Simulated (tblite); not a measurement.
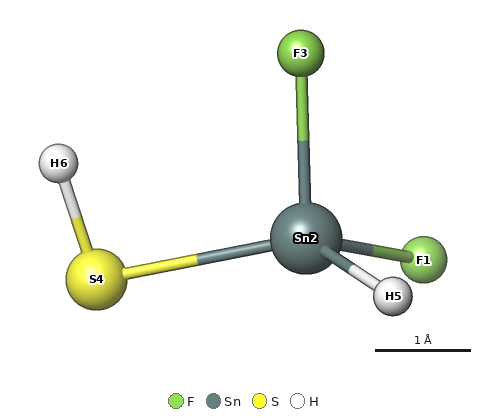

Fig. 1: The input geometry (ball-and-stick view, seen at a tilt; atoms are numbered from 1 in the order of the input). Sticks mark near contacts.

**Geometry relaxation of SnH₂SF₂ (part 1 of 2)**

- system: SnH₂SF₂
- method: GFN2-xTB, R-SCC (tblite 0.8.0)

The geometry comes from this level: GFN2-xTB.

### The input (run.py)
```python
"""GFN2-xTB geometry optimisation"""
import json
import numpy as np
from tblite.interface import Calculator
from tblite.interface import symbols_to_numbers
from scipy.optimize import minimize

symbols = list(map(str, np.loadtxt("start.xyz", skiprows=2, usecols=0, dtype=str, ndmin=1)))
numbers = np.array(symbols_to_numbers(symbols))
positions = np.loadtxt("start.xyz", skiprows=2, usecols=(1, 2, 3), ndmin=2) / 0.5291772

calculator = Calculator("GFN2-xTB", numbers, positions, charge=0, uhf=0)
calculator.set("verbosity", 0)
calculator.set("accuracy", 0.01)
last, frames, energies, grads = [None], [], [], []

def fun(x):
    calculator.update(x.reshape(-1, 3))
    last[0] = calculator.singlepoint(last[0])
    return float(last[0].get('energy')), last[0].get('gradient').ravel()

def show(x):
    e, g = fun(x)
    frames.append(x.reshape(-1, 3).tolist())
    energies.append(e)
    grads.append(g.reshape(-1, 3).tolist())
    print(f"{len(energies) - 1:4d} {e:16.9f} {np.abs(g).max():12.3e} {np.linalg.norm(g):12.3e}")

print("step      energy/Eh       max grad     grad norm")
show(positions.ravel())
opt = minimize(fun, positions.ravel(), jac=True, method="BFGS", callback=show, options={"gtol": 3e-05, "maxiter": 500})
print("converged:", opt.success, "-", opt.message)
fun(opt.x)
res = last[0]
final = opt.x.reshape(-1, 3)
print("final geometry (angstrom)")
for s, p in zip(symbols, final * 0.529177210903):
    print(f"{s:<2} {p[0]:12.6f} {p[1]:12.6f} {p[2]:12.6f}")
print(f"Energy: {res.get('energy') * 27.211386:.8f} eV")
eps = np.atleast_2d(res.get("orbital-energies")) * 27.211386
occ = np.atleast_2d(res.get("orbital-occupations"))
filled = occ.sum(axis=0) if eps.shape[0] == 1 else occ[0]
homo = np.nonzero(filled > 0.5)[0].max()
print("  MO   occupation   energy/eV")
for i in range(max(0, homo - 4), min(eps.shape[1], homo + 5)):
    print(f"{i + 1:4d} {filled[i]:10.4f} {eps[0, i]:12.4f}")
mu = res.get("dipole") * 2.541746
print(f"dipole: {np.linalg.norm(mu):.4f} D, components " + " ".join(f"{c:.4f}" for c in mu))
q = res.get("charges")
print("Charges:", " ".join(f"{s}{i + 1}={c:+.4f}" for i, (s, c) in enumerate(zip(symbols, q))))
out = {k: np.asarray(res.get(k)).tolist() for k in ("energy", "gradient", "charges", "dipole", "orbital-energies", "orbital-occupations")}
out.update(symbols=symbols, positions=(positions * 0.529177210903).tolist(), final=final.tolist(), frames=frames, step_energies=energies, grads=grads, success=bool(opt.success))
json.dump(out, open("results.json", "w"))
```

### File start.xyz
```
6

F      0.779390    -1.574730     1.320760
Sn     0.448760     0.070960     0.304170
F      0.809660    -0.417130    -1.574320
S     -1.903820     0.452290     0.269910
H      1.791870     1.057530     0.740970
H     -1.925870     0.411080    -1.061480
```

Run as:
```bash
python run.py
```

### Log
```
step      energy/Eh       max grad     grad norm
   0    -15.895410909    2.086e-04    3.835e-04
   1    -15.895411040    1.554e-04    3.050e-04
   2    -15.895411239    1.146e-04    1.970e-04
   3    -15.895411359    1.167e-04    2.312e-04
   4    -15.895411433    1.336e-04    2.661e-04
   5    -15.895411568    1.829e-04    3.026e-04
   6    -15.895411814    2.380e-04    3.528e-04
   7    -15.895412240    2.985e-04    4.344e-04
   8    -15.895412905    3.494e-04    5.657e-04
   9    -15.895413624    3.737e-04    6.774e-04
  10    -15.895414233    3.420e-04    6.400e-04
  11    -15.895415022    2.060e-04    4.904e-04
  12    -15.895415460    2.123e-04    4.418e-04
  13    -15.895415841    2.988e-04    4.864e-04
  14    -15.895416376    3.270e-04    5.658e-04
  15    -15.895417147    3.099e-04    5.976e-04
  16    -15.895417840    2.319e-04    4.921e-04
  17    -15.895418212    2.011e-04    3.780e-04
  18    -15.895418442    1.884e-04    3.599e-04
  19    -15.895418738    1.905e-04    4.223e-04
  20    -15.895419201    2.571e-04    5.469e-04
  21    -15.895419917    3.545e-04    6.787e-04
  22    -15.895420907    4.418e-04    7.346e-04
  23    -15.895421883    3.518e-04    6.153e-04
  24    -15.895422529    1.458e-04    3.772e-04
  25    -15.895422753    1.334e-04    2.441e-04
  26    -15.895422849    9.395e-05    2.102e-04
  27    -15.895422940    9.773e-05    2.135e-04
  28    -15.895423056    1.171e-04    2.488e-04
  29    -15.895423228    1.709e-04    3.059e-04
  30    -15.895423454    1.878e-04    3.410e-04
  31    -15.895423687    1.572e-04    3.072e-04
  32    -15.895423864    1.265e-04    2.189e-04
  33    -15.895423959    8.389e-05    1.511e-04
  34    -15.895424001    6.380e-05    1.339e-04
  35    -15.895424037    7.194e-05    1.389e-04
  36    -15.895424092    7.754e-05    1.631e-04
  37    -15.895424181    8.401e-05    2.041e-04
  38    -15.895424316    1.042e-04    2.476e-04
  39    -15.895424473    1.107e-04    2.519e-04
  40    -15.895424584    1.023e-04    1.891e-04
  41    -15.895424643    5.718e-05    1.015e-04
  42    -15.895424663    2.251e-05    5.086e-05
converged: True - Optimization terminated successfully.
final geometry (angstrom)
F      0.757226    -1.575324     1.303344
Sn     0.452480     0.087388     0.306230
F      0.803118    -0.395854    -1.576686
S     -1.896867     0.490672     0.268459
H      1.811056     1.048010     0.753926
H     -1.927022     0.345107    -1.055262
Energy: -432.53653615 eV
  MO   occupation   energy/eV
   9     2.0000     -13.1892
  10     2.0000     -13.0680
  11     2.0000     -13.0572
  12     2.0000     -12.7702
  13     2.0000     -11.6944
  14     0.0000      -9.2758
  15     0.0000      -5.5576
  16     0.0000      -4.3753
  17     0.0000      -4.1419
dipole: 4.1470 D, components -0.6967 4.0572 0.5008
Charges: F1=-0.3016 Sn2=+0.4831 F3=-0.3239 S4=-0.1503 H5=+0.0884 H6=+0.2043
```

### Trajectory as extended XYZ (Å, eV, eV/Å), 43 frames, from step=0 to step=42
```
6
Properties=species:S:1:pos:R:3:forces:R:3 step=0 energy=-432.53617
F     0.7794   -1.5747    1.3208   -0.0029   0.0042  -0.0034
Sn    0.4488    0.0710    0.3042    0.0036   0.0029   0.0107
F     0.8097   -0.4171   -1.5743   -0.0005  -0.0007  -0.0095
S    -1.9038    0.4523    0.2699   -0.0026   0.0021  -0.0056
H     1.7919    1.0575    0.7410    0.0016  -0.0028   0.0020
H    -1.9259    0.4111   -1.0615    0.0008  -0.0057   0.0058
6
Properties=species:S:1:pos:R:3:forces:R:3 step=1 energy=-432.53617
F     0.7794   -1.5747    1.3207   -0.0028   0.0034  -0.0028
Sn    0.4488    0.0710    0.3043    0.0026   0.0029   0.0080
F     0.8097   -0.4171   -1.5744   -0.0008  -0.0002  -0.0077
S    -1.9039    0.4523    0.2698   -0.0020   0.0021  -0.0032
H     1.7919    1.0575    0.7410    0.0021  -0.0024   0.0022
H    -1.9259    0.4110   -1.0614    0.0008  -0.0057   0.0035
6
Properties=species:S:1:pos:R:3:forces:R:3 step=2 energy=-432.53618
F     0.7793   -1.5746    1.3206   -0.0024   0.0018  -0.0016
Sn    0.4489    0.0711    0.3045    0.0004   0.0028   0.0021
F     0.8096   -0.4172   -1.5746   -0.0014   0.0009  -0.0037
S    -1.9039    0.4524    0.2697   -0.0007   0.0021   0.0010
H     1.7919    1.0574    0.7411    0.0032  -0.0017   0.0027
H    -1.9258    0.4109   -1.0613    0.0009  -0.0059  -0.0004
6
Properties=species:S:1:pos:R:3:forces:R:3 step=3 energy=-432.53618
F     0.7792   -1.5745    1.3205   -0.0019   0.0001  -0.0003
Sn    0.4490    0.0712    0.3048   -0.0017   0.0026  -0.0043
F     0.8096   -0.4171   -1.5749   -0.0022   0.0022   0.0007
S    -1.9040    0.4525    0.2697    0.0006   0.0020   0.0041
H     1.7921    1.0573    0.7412    0.0043  -0.0009   0.0032
H    -1.9258    0.4106   -1.0612    0.0010  -0.0060  -0.0034
6
Properties=species:S:1:pos:R:3:forces:R:3 step=4 energy=-432.53618
F     0.7791   -1.5744    1.3205   -0.0018  -0.0005   0.0002
Sn    0.4490    0.0713    0.3049   -0.0022   0.0024  -0.0069
F     0.8095   -0.4171   -1.5751   -0.0026   0.0028   0.0026
S    -1.9040    0.4525    0.2697    0.0010   0.0020   0.0043
H     1.7922    1.0573    0.7413    0.0046  -0.0007   0.0033
H    -1.9258    0.4104   -1.0612    0.0009  -0.0060  -0.0035
6
Properties=species:S:1:pos:R:3:forces:R:3 step=5 energy=-432.53618
F     0.7789   -1.5743    1.3204   -0.0016  -0.0011   0.0007
Sn    0.4490    0.0715    0.3049   -0.0025   0.0021  -0.0094
F     0.8094   -0.4170   -1.5753   -0.0029   0.0035   0.0048
S    -1.9040    0.4527    0.2697    0.0015   0.0020   0.0035
H     1.7924    1.0572    0.7414    0.0047  -0.0005   0.0033
H    -1.9257    0.4100   -1.0612    0.0008  -0.0059  -0.0028
6
Properties=species:S:1:pos:R:3:forces:R:3 step=6 energy=-432.53619
F     0.7787   -1.5741    1.3202   -0.0015  -0.0018   0.0011
Sn    0.4490    0.0718    0.3050   -0.0023   0.0016  -0.0122
F     0.8093   -0.4169   -1.5755   -0.0034   0.0044   0.0075
S    -1.9041    0.4529    0.2698    0.0022   0.0020   0.0016
H     1.7928    1.0570    0.7418    0.0046  -0.0004   0.0031
H    -1.9256    0.4093   -1.0612    0.0005  -0.0058  -0.0011
6
Properties=species:S:1:pos:R:3:forces:R:3 step=7 energy=-432.53620
F     0.7782   -1.5738    1.3200   -0.0013  -0.0024   0.0016
Sn    0.4490    0.0723    0.3050   -0.0015   0.0006  -0.0154
F     0.8089   -0.4166   -1.5760   -0.0041   0.0057   0.0112
S    -1.9042    0.4534    0.2699    0.0031   0.0021  -0.0020
H     1.7935    1.0567    0.7424    0.0040  -0.0004   0.0026
H    -1.9254    0.4080   -1.0612   -0.0001  -0.0056   0.0019
6
Properties=species:S:1:pos:R:3:forces:R:3 step=8 energy=-432.53622
F     0.7772   -1.5733    1.3195   -0.0011  -0.0028   0.0018
Sn    0.4491    0.0735    0.3049    0.0006  -0.0010  -0.0180
F     0.8081   -0.4159   -1.5768   -0.0049   0.0074   0.0160
S    -1.9043    0.4543    0.2701    0.0046   0.0022  -0.0081
H     1.7950    1.0560    0.7436    0.0022  -0.0007   0.0013
H    -1.9251    0.4055   -1.0612   -0.0014  -0.0051   0.0069
6
Properties=species:S:1:pos:R:3:forces:R:3 step=9 energy=-432.53624
F     0.7758   -1.5725    1.3187   -0.0011  -0.0024   0.0012
Sn    0.4492    0.0751    0.3046    0.0040  -0.0029  -0.0167
F     0.8069   -0.4149   -1.5778   -0.0052   0.0089   0.0192
S    -1.9044    0.4556    0.2702    0.0065   0.0025  -0.0144
H     1.7971    1.0550    0.7453   -0.0009  -0.0016  -0.0008
H    -1.9246    0.4017   -1.0610   -0.0034  -0.0044   0.0115
6
Properties=species:S:1:pos:R:3:forces:R:3 step=10 energy=-432.53626
F     0.7747   -1.5720    1.3182   -0.0012  -0.0012   0.0000
Sn    0.4492    0.0762    0.3041    0.0065  -0.0038  -0.0107
F     0.8060   -0.4140   -1.5783   -0.0045   0.0088   0.0176
S    -1.9044    0.4566    0.2703    0.0077   0.0029  -0.0155
H     1.7987    1.0543    0.7466   -0.0037  -0.0026  -0.0028
H    -1.9242    0.3988   -1.0609   -0.0048  -0.0040   0.0113
6
Properties=species:S:1:pos:R:3:forces:R:3 step=11 energy=-432.53628
F     0.7734   -1.5714    1.3176   -0.0014   0.0009  -0.0023
Sn    0.4495    0.0775    0.3034    0.0083  -0.0037   0.0024
F     0.8048   -0.4128   -1.5786   -0.0025   0.0069   0.0104
S    -1.9043    0.4578    0.2701    0.0088   0.0037  -0.0106
H     1.8005    1.0534    0.7480   -0.0070  -0.0039  -0.0052
H    -1.9239    0.3955   -1.0606   -0.0063  -0.0039   0.0053
6
Properties=species:S:1:pos:R:3:forces:R:3 step=12 energy=-432.53629
F     0.7730   -1.5712    1.3174   -0.0014   0.0017  -0.0034
Sn    0.4497    0.0779    0.3030    0.0070  -0.0026   0.0109
F     0.8043   -0.4122   -1.5784   -0.0006   0.0049   0.0038
S    -1.9040    0.4584    0.2698    0.0091   0.0042  -0.0031
H     1.8010    1.0530    0.7485   -0.0077  -0.0042  -0.0060
H    -1.9239    0.3942   -1.0603   -0.0064  -0.0041  -0.0022
6
Properties=species:S:1:pos:R:3:forces:R:3 step=13 energy=-432.53630
F     0.7727   -1.5711    1.3172   -0.0010   0.0013  -0.0036
Sn    0.4499    0.0780    0.3029    0.0039  -0.0011   0.0154
F     0.8040   -0.4118   -1.5780    0.0010   0.0032  -0.0012
S    -1.9037    0.4587    0.2696    0.0089   0.0047   0.0042
H     1.8012    1.0528    0.7486   -0.0069  -0.0037  -0.0059
H    -1.9241    0.3934   -1.0602   -0.0058  -0.0044  -0.0088
6
Properties=species:S:1:pos:R:3:forces:R:3 step=14 energy=-432.53632
F     0.7722   -1.5709    1.3169   -0.0003  -0.0006  -0.0028
Sn    0.4503    0.0783    0.3030   -0.0012   0.0007   0.0168
F     0.8035   -0.4110   -1.5777    0.0027   0.0016  -0.0052
S    -1.9031    0.4594    0.2693    0.0080   0.0053   0.0109
H     1.8014    1.0522    0.7488   -0.0048  -0.0022  -0.0054
H    -1.9243    0.3920   -1.0601   -0.0046  -0.0047  -0.0143
6
Properties=species:S:1:pos:R:3:forces:R:3 step=15 energy=-432.53634
F     0.7711   -1.5703    1.3161    0.0012  -0.0046  -0.0007
Sn    0.4510    0.0791    0.3033   -0.0080   0.0024   0.0139
F     0.8025   -0.4096   -1.5775    0.0047   0.0004  -0.0073
S    -1.9021    0.4608    0.2689    0.0059   0.0061   0.0144
H     1.8022    1.0512    0.7494   -0.0011   0.0004  -0.0044
H    -1.9247    0.3888   -1.0601   -0.0027  -0.0048  -0.0159
6
Properties=species:S:1:pos:R:3:forces:R:3 step=16 energy=-432.53635
F     0.7696   -1.5696    1.3151    0.0026  -0.0088   0.0017
Sn    0.4516    0.0804    0.3037   -0.0119   0.0025   0.0070
F     0.8012   -0.4078   -1.5777    0.0058   0.0006  -0.0053
S    -1.9011    0.4627    0.2687    0.0022   0.0069   0.0099
H     1.8036    1.0498    0.7504    0.0022   0.0031  -0.0036
H    -1.9249    0.3845   -1.0602   -0.0008  -0.0043  -0.0098
6
Properties=species:S:1:pos:R:3:forces:R:3 step=17 energy=-432.53636
F     0.7686   -1.5692    1.3145    0.0030  -0.0103   0.0028
Sn    0.4518    0.0813    0.3040   -0.0103   0.0009   0.0012
F     0.8005   -0.4067   -1.5780    0.0056   0.0016  -0.0014
S    -1.9005    0.4640    0.2687   -0.0014   0.0072   0.0018
H     1.8046    1.0490    0.7512    0.0031   0.0042  -0.0034
H    -1.9250    0.3816   -1.0604   -0.0001  -0.0037  -0.0010
6
Properties=species:S:1:pos:R:3:forces:R:3 step=18 energy=-432.53637
F     0.7682   -1.5692    1.3143    0.0027  -0.0097   0.0027
Sn    0.4517    0.0818    0.3042   -0.0059  -0.0012  -0.0017
F     0.8003   -0.4063   -1.5783    0.0049   0.0026   0.0017
S    -1.9003    0.4647    0.2688   -0.0044   0.0073  -0.0042
H     1.8051    1.0487    0.7515    0.0025   0.0042  -0.0035
H    -1.9250    0.3803   -1.0605    0.0002  -0.0032   0.0050
6
Properties=species:S:1:pos:R:3:forces:R:3 step=19 energy=-432.53638
F     0.7680   -1.5695    1.3142    0.0020  -0.0075   0.0017
Sn    0.4515    0.0821    0.3044    0.0007  -0.0041  -0.0034
F     0.8002   -0.4059   -1.5784    0.0039   0.0034   0.0043
S    -1.9002    0.4654    0.2688   -0.0083   0.0074  -0.0089
H     1.8055    1.0486    0.7516    0.0013   0.0036  -0.0035
H    -1.9251    0.3793   -1.0606    0.0004  -0.0028   0.0098
6
Properties=species:S:1:pos:R:3:forces:R:3 step=20 energy=-432.53639
F     0.7678   -1.5700    1.3140    0.0007  -0.0038  -0.0002
Sn    0.4511    0.0824    0.3047    0.0093  -0.0078  -0.0038
F     0.8003   -0.4051   -1.5784    0.0029   0.0038   0.0062
S    -1.9000    0.4666    0.2688   -0.0132   0.0075  -0.0115
H     1.8060    1.0485    0.7515   -0.0005   0.0028  -0.0034
H    -1.9252    0.3777   -1.0606    0.0008  -0.0025   0.0127
```

Cost: the tblite run behind this (6 atoms in its input) needed 0.77 s of wall time on one thread of Intel Xeon at 2.7 GHz. The host was shared with other jobs.
